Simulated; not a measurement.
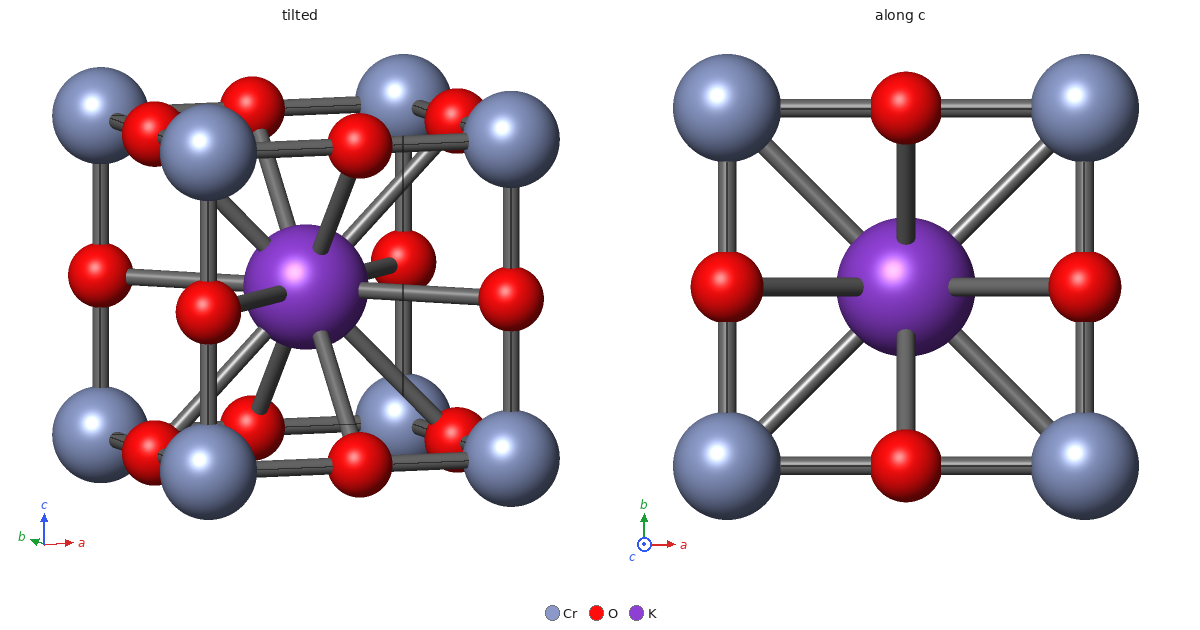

View slightly off an axis and along the c axis, drawn as a ball-and-stick model. The frame is the conventional unit cell; atoms at its boundary are shown with their periodic copies. Cell: a = 3.84 Å, b = 3.84 Å, c = 3.84 Å, α = 90.00°, β = 90.00°, γ = 90.00°.

The model is a generated cell, made by putting these elements into a known structure type (the compound may or may not exist in this form); its atoms and cell weren't optimised. An electronic-structure calculation with the program was run on it.

### Explain the picture.

The stoichiometry is KCrO3. It is primitive cubic, space group Pm-3m (No. 221). This arrangement goes by the name cubic perovskite. The cell has 5 atoms, namely 1 K, 1 Cr, 3 O. Each Cr atom is coordinated by six O in an octahedral arrangement at about 1.9 Å. Each O atom is coordinated by four K and two Cr in a distorted octahedral arrangement (about 2.7 Å to K, 1.9 Å to Cr). The neighbours of K are twelve O in a cuboctahedral arrangement at about 2.7 Å. The bonds build a three-dimensional framework.

Run with DFT, PAW plane waves, r2SCAN and these settings: plane waves to 500 eV, k-points about 0.28 Å⁻¹ apart, Fermi-Dirac smearing of 0.016 eV, collinear spins.

### Which atoms carry magnetic moments in this run, and how do they order?

The state reached is ferromagnetic. Sizes: Cr 1.2 μB; net moment 2.0 μB in the run's cell of 10 atoms.

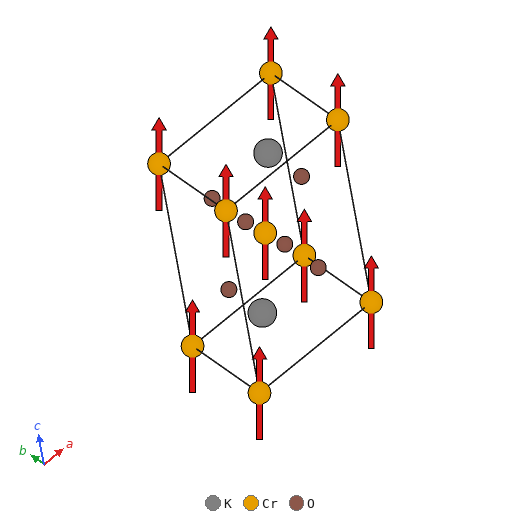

Site moments above 0.25 μB as arrows, small induced ones on non-metal atoms left out (red along the largest or up, blue against, purple across). The run's cell of 10 atoms is drawn, so axes and origin can differ from the first picture.

### What is the band gap, if any?

A metal: bands cross the Fermi level.

### What are the atomic charges by Bader's partition?

K +0.84 e; Cr +2.14 e; O -0.99 e.

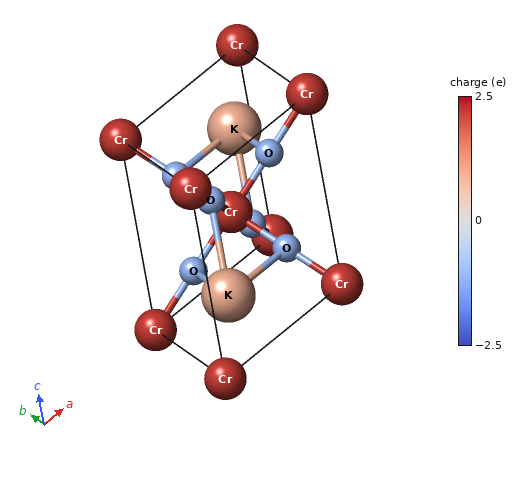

The atoms coloured by those charges. The run's cell of 10 atoms is drawn, so axes and origin can differ from the first picture.

### Has the structure come to rest?

No. All forces vanish to within 0.01 eV/Å. The pressure is -10.8 GPa, so the cell would contract.

Time and hardware: the run behind this (10 atoms in its input) needed 56 s of wall time on 2 threads (processor not recorded). The program was a development build.
